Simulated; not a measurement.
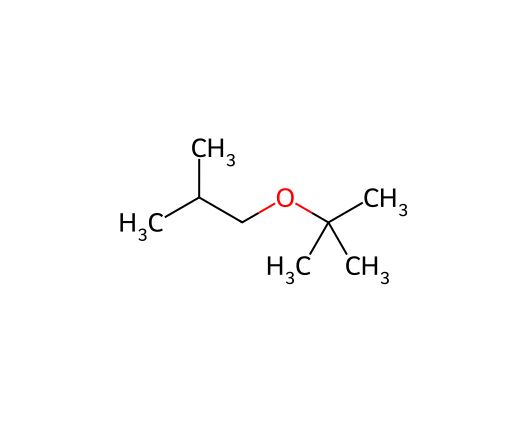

Simulated data, not a measurement (program: the program).

### Transcribe the drawing into SMILES.

CC(C)COC(C)(C)C

### Give the formula, hydrogens included.

C8H18O.

Cost: the run behind this (27 atoms in its input) took 22 s of wall time on one NVIDIA H100 GPU, with 4 threads of AMD EPYC 7R13. The host and GPU were shared with other jobs. The program was a development build.
